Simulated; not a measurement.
Field-gradient calculation, with input and output: Te

System: Te (Imma, 2 atoms in the cell).
Method: DFT, PBE, all-electron PAW with datasets made for the crystal, scalar-relativistic, no spin polarisation.

It belongs to a series of runs on one base structure; here: xy shear strain of -2 %, crystal datasets. Figures and captions count atoms from 1; the log counts them from 0 in places.

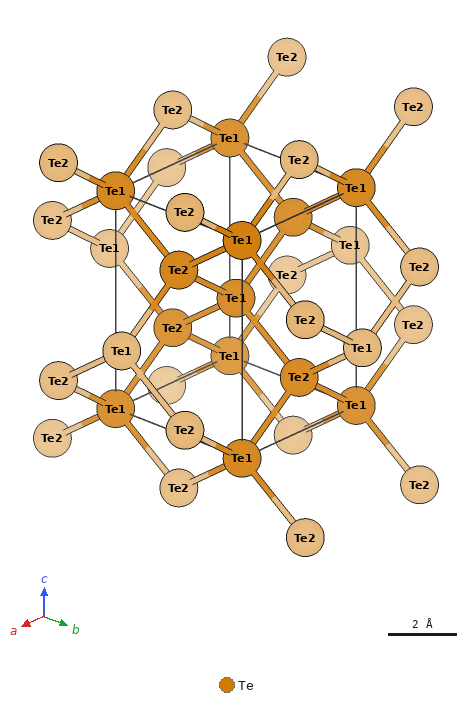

Fig. 1: The structure (ball-and-stick view of the cell 2 times as large as that of the calculation, set on its symmetry axes, seen at an oblique angle; neighbours outside the cell are drawn fainter; atoms are numbered from 1 in the order of the input). Near neighbours in the crystal (not all of them lie inside the picture): Te has 4 Te at 3.09 to 3.13 Å.

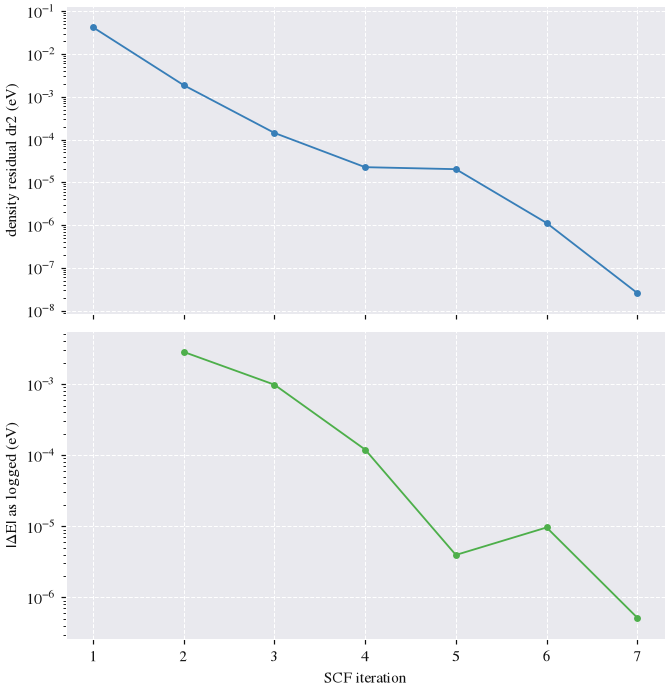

Fig. 2: Convergence of the self-consistent field: density residual dr2 and size of the energy change against the SCF iteration. The residual falls at every step.

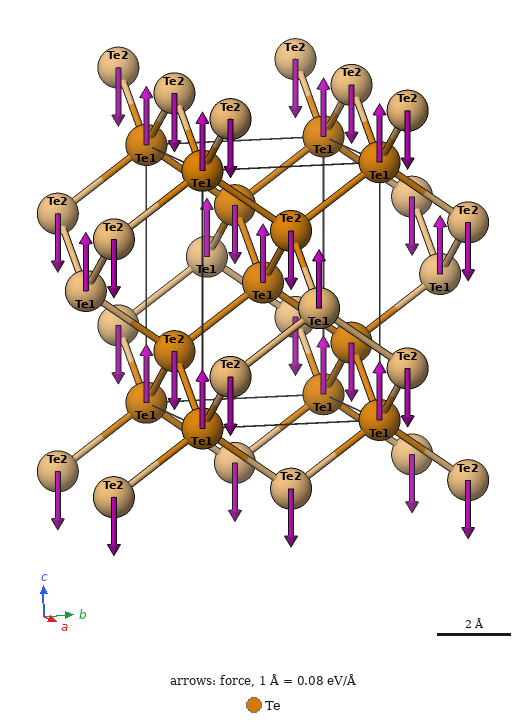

Fig. 3: Forces on the atoms as pink arrows (ball-and-stick view of the cell 2 times as large as that of the calculation, set on its symmetry axes, seen slightly off an axis; neighbours outside the cell are drawn fainter; atoms are numbered from 1 in the order of the input). The largest act on Te1, Te2 (0.13 eV/Å). The geometry is not a stationary point of this energy.

The input and output of the run follow.

## Input
```yaml
crystal:
  lattice:
    - [-0.0359296491, 3.5929649065, 3.5929649065]
    - [3.5929649065, -0.0359296491, 3.5929649065]
    - [3.5570352575, 3.5570352575, 0.0]
  atoms:
    - { symbol: Te, position: [0.0, 0.0, 0.0] }
    - { symbol: Te, position: [0.25, 0.25, 0.25] }
kpoints:
  mp_grid: { grid: [9, 9, 9] }
scf:
  occupations: { method: fermi_dirac, width: 0.05 }
hamiltonian:
  xc: pbe
  pseudopotentials: { kind: all_electron, datasets: crystal }
output:
  forces: true
  stress: true
  eigenvalues: true
  efg: { contact_densities: true }
```

Launched with:
```bash
dft run input.yaml --threads 1 --pin off --max-ram 2048MiB --backend cpu --events-out ev --progress --plain --runs-dir out
```

## Log
```
hamiltonian.pseudopotentials.datasets: crystal makes datasets for this crystal and solves the spheres of its atoms anew in each pass: cutoff 120.0 eV, the density's 720.0 eV; recipe 0c60e55f5eef.33, for an error of 0.50 meV an atom under PBE, 1.0 meV for the cell; an energy difference from a run of another recipe may be off by several times the error for the cell, under r2SCAN by more, where some 0.1 meV an atom stays at smaller errors; Te in spheres of 1.376 Å, 6 of its electrons in bands, 10 on its site; only band paths and densities of states list, in semicore columns, the levels of the semicore shells that are solved separately: 4d of Te
Te: output.efg is read without spin–orbit coupling, which moves field gradients at and beside such atoms by some per cent and up to a factor of two; PAW files take it under magnetization.noncollinear and magnetization.spin_orbit
Engine: dft, aarch64-unknown-linux-gnu
Pseudopotentials: kind: all_electron
Pseudopotential: Te, paw, valence charge 16, recommended cutoff 120 eV (normal), crystal/all_electron/pbe/scalar/gaussian/Te, Koelling and Harmon's equation, gaussian nucleus
Functional definition: PBE
  parameter kappa = 0.804
  parameter beta = 0.06672455060314922
  exchange = pbe_x(kappa = kappa, mu = beta*pi^2/3)
  correlation = pbe_c(beta = beta)
Crystal: 2 atoms, lattice volume = 92.757 Å³
Basis set: ecut = 120 eV, 283 PW (Γ), exchange–correlation on 48×48×48 points (8 copies of the dense FFT grid, shifted against one another)
Bands: 10, of which v1, the nominal top of the filled ones, is band 6 counted from 1 (5 counted from 0)
Symmetry: 8 space group operations
Space group: Imma (ITA 74), of the structure as read, at distance tolerance 4.5e-5 Å
k-points: 125 of 729
Non-local potential: Te, projectors of the file, l = 0: 1, l = 1: 2
PAW form: soft (Blöchl's): semilocal exchange-correlation on the pseudo side does not see the compensation charge
PAW one-centre angular grid: Te, 110 points (default); XC on its mesh's 1857 points in the sphere
Initial density: superposition of atomic densities (neutral atoms: chi_scale 0, normalization atom)
Initial wavefunctions: pseudopotential atomic-orbital guess
Functional: x = pbe(κ = 0.804, μ = 0.2195149727645171), c = pbe(β = 0.06672455060314922)
iter 1 solved again at ethr=5.37e-4 eV; its pass at ethr=1.00e-1 eV (dr2=6.45e-2 eV) is discarded
SCF iter   1: F=—  HF=-369767.903198 eV  |F-HF|=—  |Δ(HF+E_count)|=         —  Δρ=6.96e-3  dr2=4.23e-2  ethr=5.37e-4  ⟨swp⟩=8.2  Hψ=9892  notcnv=0
preconditioner: auto → LDOS  [metal: Δε(μ)=0.018 eV  Ē_g=8.514 eV  σ=0.050 eV  W_gap=0.09  n_scr=14 (ndim 8)  ℏωp=13.4 eV  f_vac=0.015  D(μ)=2.19/eV (n_scr^D=14)  β→1.0]
iter 2 solved again at ethr=1.62e-5 eV; its pass at ethr=3.52e-4 eV (dr2=1.94e-3 eV) is discarded
SCF iter   2: F=—  HF=-369767.900356 eV  |F-HF|=—  |Δ(HF+E_count)|=   2.84e-3  Δρ=1.71e-3  dr2=1.87e-3  ethr=1.62e-5  ⟨swp⟩=2.0  Hψ=4562  notcnv=0  defer=2
SCF iter   3: F=—  HF=-369767.901338 eV  |F-HF|=—  |Δ(HF+E_count)|=   9.82e-4  Δρ=4.52e-4  dr2=1.43e-4  ethr=1.55e-5  ⟨swp⟩=2.1  Hψ=3095  notcnv=0  defer=3
SCF iter   4: F=—  HF=-369767.901458 eV  |F-HF|=—  |Δ(HF+E_count)|=   1.20e-4  Δρ=1.59e-4  dr2=2.26e-5  ethr=1.20e-6  ⟨swp⟩=3.0  Hψ=2377  notcnv=0  defer=1
SCF iter   5: F=—  HF=-369767.901462 eV  |F-HF|=—  |Δ(HF+E_count)|=   3.95e-6  Δρ=1.34e-4  dr2=2.03e-5  ethr=1.88e-7  ⟨swp⟩=3.0  Hψ=2889  notcnv=0  defer=1
SCF iter   6: F=—  HF=-369767.901452 eV  |F-HF|=—  |Δ(HF+E_count)|=   9.62e-6  Δρ=3.27e-5  dr2=1.12e-6  ethr=1.69e-7  ⟨swp⟩=2.0  Hψ=2089  notcnv=0  defer=1
SCF iter   7: F=-369767.901451 eV  HF=-369767.901451 eV  |F-HF|=2.43e-8  |Δ(HF+E_count)|=   5.16e-7  Δρ=4.91e-6  dr2=2.57e-8  ethr=9.30e-9  ⟨swp⟩=2.6  Hψ=2161  notcnv=0  defer=1
SCF 1 converged in 7 iterations: F = -369767.901482 eV  dr2 = 2.57e-8
  Residual-converged pass: ⟨swp⟩=4.0  Hψ=3174  notcnv=0  max |occ|·‖R‖ = 5.3e-6 eV (tolerance 5.3e-6 eV)  dr2=2.39e-8  dr2_onsite=1.15e-8  max |Δocc| = 2.3e-9
  greatest PAW one-centre occupation: 0.826 electrons in one spin orbital (limit 2), on the Te atom at site 1 (counted from 0), in its partial waves of l = 0
SCF converged after 7 iterations
Free energy (F): -369767.901482 eV
Harris-Foulkes:  -369767.901482 eV  (|F-HF|=2.43e-8)
Internal energy: -369767.883512 eV  (E = F + TS)
E sigma→0 (E₀):  -369767.892497 eV
Entropy (-TS):   -0.017970 eV (-8.985 meV/atom)
Past the cutoff: the bands carry plane waves up to 1.75 times it, of which those up to 1.5 times it add -0.000763 eV an atom, each by itself; the spheres take 0.000486 eV an atom off the energy for waves past 1.75 times it
By the cutoff:   a pressure is off by up to 0.006 GPa (1.2 times the spheres' own share and the shells' term, over an atom's volume, and 0.004 GPa: a bound that held against runs at twice the plane waves)
Past the cutoffs: a stress includes 0.0003 GPa for waves and charges beyond them, in addition to the slope of what the spheres take
In the spheres:  the bands' charges fall short by 1.4e-6 e at most (sound up to 1e-3), those of shells solved beside the bands by 3.5e-7 e (sound up to 5e-4)
Fermi energy:    6.763732 eV
--- Per-component energies (eV) ---
  E_band       = 15.471011
  E_kinetic    = 148.090794
  E_local      = -3653.694075  (includes V_loc(G=0)·N_el)
  E_nonlocal   = 17.106717
  E_hartree    = 1670.880192
  E_xc         = -170.692815
  E_vxc        = -197.264653  (∫ρ·V_xc dr)
  E_paw        = -374633.385571  (= ΣΔE_a)
  E_vpaw       = -9257.599600  (= ΣTr[D̂ρ^β])
  E_ewald      = -2763.257663
  E_smearing   = -0.017970  (= −TS)
  E_closure    = 9617.068909  (closes the sum)
  Σ components = -369767.901482   (vs F -369767.901482, Δ=0.00e0)
  The terms above E_closure are by the made datasets' own strengths, without shells solved beside the bands.
--- Forces (eV/Å), atoms counted from 1 ---
  atom   1  Te    -0.00000000    -0.00000000     0.13239315
  atom   2  Te     0.00000000     0.00000000    -0.13239315
  max |Σ_I F_I| component: 1.73e-17 eV/Å
--- Stress (GPa, compression-positive) ---
        0.021768      -0.181031      -0.000000
       -0.181031       0.021768      -0.000000
       -0.000000      -0.000000       0.019719
  P = ⅓ Tr σ = 0.0211 GPa (0.211 kbar)
  It holds what live shells' own plane waves past their cutoff add
--- PAW observables at the nuclei: V_zz in 10²¹ V/m², potentials from the cell's mean, atoms counted from 1 ---
  atom   1  Te V_zz =    -4.145166   η = 0.9662   by run symmetry: allowed
            electrostatic potential = -8643.058971 V   contact ρ = 1468640.372216 e/Å³
  atom   2  Te V_zz =    -4.145166   η = 0.9662   by run symmetry: allowed
            electrostatic potential = -8643.058971 V   contact ρ = 1468640.372216 e/Å³
--- Band table (eV; the first three rows and the last of 125) ---
  k-point 0: bands = ["-6.1299", "-1.9346", "3.7670", "3.8132", "3.8627", "6.0357", "6.1089", "6.1798", "10.4779"]
  k-point 1: bands = ["-6.0625", "-2.1054", "3.6924", "3.7637", "3.7664", "6.1812", "6.2633", "6.3086", "10.7983"]
  k-point 2: bands = ["-5.8701", "-2.5391", "3.4951", "3.5638", "3.6363", "6.5002", "6.5963", "6.7769", "11.4802"]
  k-point 124: bands = ["-4.6142", "-4.3505", "2.5130", "2.6554", "5.1943", "5.3924", "8.5337", "8.5514", "11.6108"]
```

## Summary

- outcome: converged
- space group (tolerance 0.01 Å): Imma (74)
- electrons in bands (core shells apart): 12
- free energy: −369767.9015 eV
- Fermi energy: 6.764 eV
- pressure: 0.02 GPa
- field gradient V_zz (10²¹ V/m²): Te −4.15, Te −4.15
- largest force (length of the vector): 0.132 eV/Å
- hardware: 1 thread of Arm Neoverse V1, 24 GiB of memory available, shared host
- wall time: 8.1 s
- peak memory: 0.4 GiB

## Remarks

The program warns: the field gradients leave out spin–orbit coupling.
